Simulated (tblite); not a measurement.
**C₇H₁₅GaO: frequency calculation**

C₇H₁₅GaO, computed with GFN2-xTB harmonic vibrations, gas phase (tblite 0.8.0).

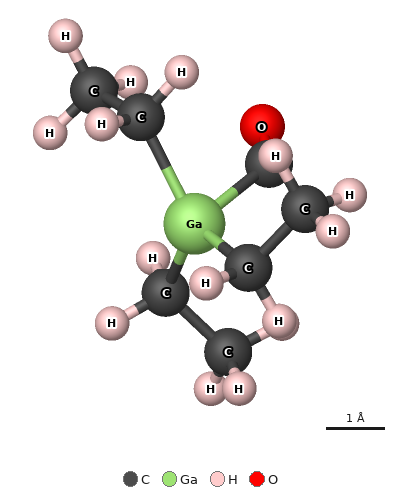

The structure as given in the input (ball-and-stick view, seen at a tilt). Sticks mark near contacts.

Input file:
```
{"job": {"kind": "ir", "xc": "GFN2-xTB", "basis": "xTB"}, "charge": 0, "multiplicity": 1}
C     -1.007879     2.872370     0.223878
C     -1.032357     1.771208    -0.847008
Ga    -0.035713     0.108321    -0.194500
C     -0.664501    -1.802549    -0.704097
C     -2.190070    -1.939790    -0.682409
C      1.911380     0.394722     0.498976
C      2.668928    -0.888093     0.834573
H     -1.509768     3.775012    -0.127986
H      0.019543     3.133804     0.482725
H     -1.507879     2.534486     1.133059
H     -2.073668     1.535781    -1.101050
H     -0.579878     2.162757    -1.768104
H     -0.304449    -2.029429    -1.717114
H     -0.213313    -2.559661    -0.049857
H     -2.497639    -2.942408    -0.984759
H     -2.583943    -1.748121     0.317075
H     -2.648283    -1.224088    -1.365736
H      1.942333     1.080091     1.355363
H      2.435210     0.913708    -0.316319
H      2.186078    -1.431835     1.648606
H      3.691979    -0.669990     1.146169
H      2.710295    -1.548562    -0.032713
C     -0.455666    -0.378564     1.805172
O     -0.053556    -1.114636     2.564856
```

The first line tells a small driver script what to run in tblite; the rest is the geometry in Å.

Launch command:
```bash
OMP_NUM_THREADS=1 python <driver script> task.json out
```

What the program printed:
```
mode    cm-1     km/mol
  1     -31.0      0.04
  2      32.0      0.01
  3      55.0      0.18
  4      59.5      0.08
  5      70.7      0.39
  6      84.0      0.44
  7      95.1      0.29
  8     112.6      2.45
  9     166.0      0.81
 10     174.9      0.34
 11     211.5      0.32
 12     214.2      1.74
 13     223.7      8.07
 14     228.2      8.59
 15     236.7      9.60
 16     247.7     18.29
 17     308.1      6.78
 18     410.9      4.65
 19     471.7     48.32
 20     494.8     45.97
 21     570.6      4.76
 22     606.6     67.41
 23     617.7    149.22
 24     915.1      3.55
 25     920.4     16.94
 26     927.0      9.54
 27     979.3      9.28
 28     980.2      8.46
 29     983.4     12.98
 30    1031.1      6.84
 31    1037.9      5.49
 32    1045.2      8.63
 33    1204.3     54.75
 34    1210.1     32.48
 35    1220.1      0.38
 36    1222.2      8.06
 37    1224.6     16.06
 38    1228.4      5.89
 39    1404.1      1.01
 40    1406.9      0.38
 41    1414.5      0.52
 42    1458.5      0.85
 43    1459.8      4.23
 44    1461.9      6.05
 45    1495.3      1.10
 46    1496.0      0.10
 47    1496.4      2.36
 48    1498.7      2.46
 49    1499.9      3.25
 50    1506.4      3.48
 51    2069.9    827.66
 52    2863.9     28.85
 53    2871.0     49.42
 54    2877.3     56.99
 55    2887.3      4.76
 56    2894.7     63.91
 57    2897.8     56.13
 58    2973.0     60.62
 59    2977.1     69.07
 60    2979.7     56.11
 61    2981.1     47.38
 62    2982.9     45.67
 63    2984.5     35.57
 64    2989.9     17.11
 65    2992.9     28.42
 66    2996.8     27.59
ZPE 512.422  H(298)-E 556.287  G(298)-E 403.477 kJ/mol  S 512.53 J/(mol K)
```

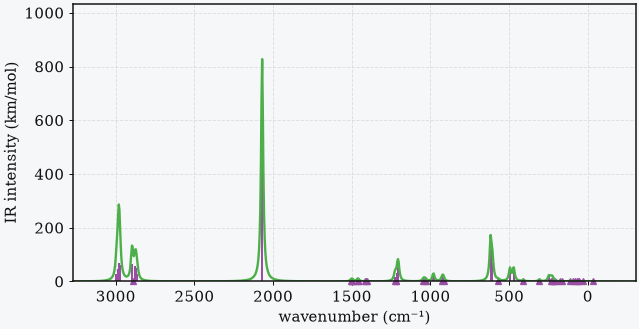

Harmonic infrared spectrum, unscaled: sticks (degenerate modes added up, dark ones marked on the axis) with a Lorentzian envelope of 16 cm⁻¹ full width, scaled to the tallest stick; imaginary modes are drawn at negative wavenumbers. 66 modes from 31i to 2997 cm⁻¹, 1 imaginary beyond 8i (31i cm⁻¹): not a clean minimum; so soft a mode can be a shallow saddle, an incomplete relaxation or noise of the force constants. The strongest line is at 2070 cm⁻¹ (828 km/mol).

Key numbers:

| quantity | value |
| --- | --- |
| outcome | converged |
| total energy | −756.0327 eV |
| zero-point energy | 122.4720 kcal/mol |
| hardware | 1 CPU thread, shared host |
| wall time | 1.3 s |
| peak memory | 0.32 GiB |

Hardware used: one thread of Arm Neoverse V1. The machine was shared with other jobs.
